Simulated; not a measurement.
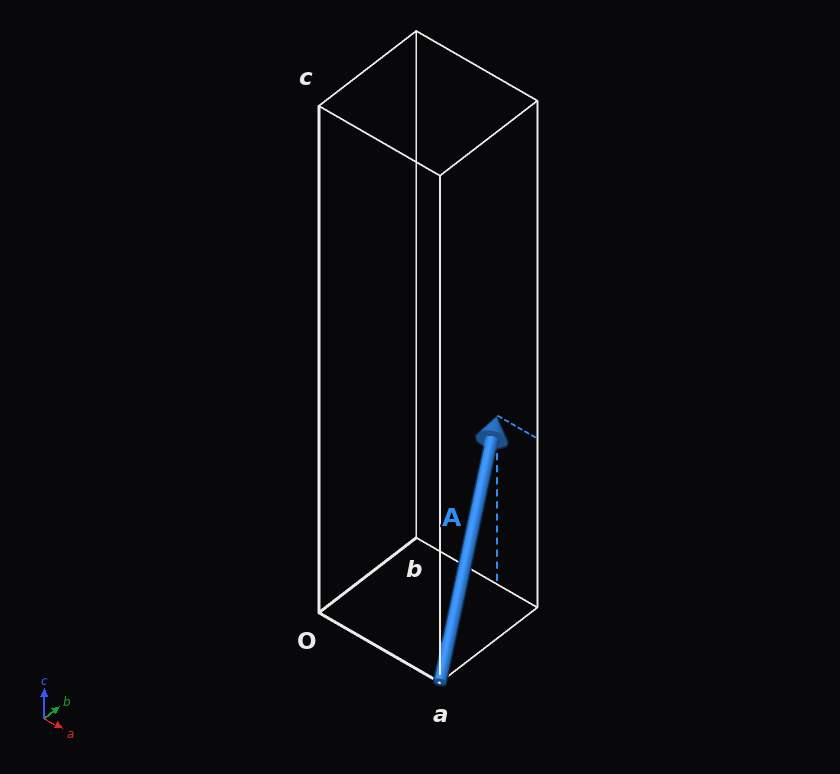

Crystal: CmSe, the end point of a relaxation at fixed volume with DFT PBE, scalar-relativistic, plane waves, PAW; the starting structure was generated, so it need not be a known form of this composition. The arrow starts at a corner of the unit cell and ends on its surface; where a tip isn't a corner, dashed lines run from it parallel to the axes. Geometry calculated from the standardised cell; symmetry tolerance 0.002 Å.

a = 4.646 Å, b = 4.646 Å, c = 11.635 Å, α = 90.00°, β = 90.00°, γ = 120.00°.

**Give [uvw] of the arrow.**

Arrow A runs from (1, 0, 0) to (2/3, 1, 1/3), so [−1 3 1], in four indices [−5 7 −2 3].

**How long is the vector ua + vb + wc?**

20.394 Å.

**In R3m (No. 160, hexagonal axes), how many directions are equivalent to A (Laue class -3m, both senses counted)?**

12.

Time and hardware: the PBE fixed-volume relaxation behind this (4 atoms in its input) took 3.9 min of wall time on 2 threads (processor not recorded). The program was a development build.
